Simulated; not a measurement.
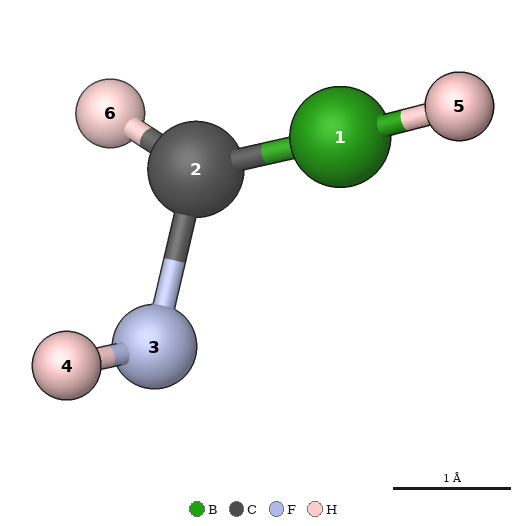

The view is orthographic, and the bar gives the scale. Charge +1, singlet. The geometry was computed by an optimisation with PBE-D4/def2-SVP. No frequency run is at hand to confirm it as a minimum.

Reconstruct the coordinates (Å) as seen: x to the right, y up, z towards the viewer, origin at the mean of the atomic positions.

```xyz
6
CH3BF
B    1.02   0.60   0.34
C   -0.22   0.32  -0.32
F   -0.57  -1.20  -0.27
H   -1.32  -1.36   0.32
H    2.04   0.86   0.90
H   -0.95   0.80  -0.98
```

The calculation behind this (6 atoms in its input) needed 11 s (wall time) on 2 threads of Arm Neoverse N1. The host was shared, and the program was a development build.
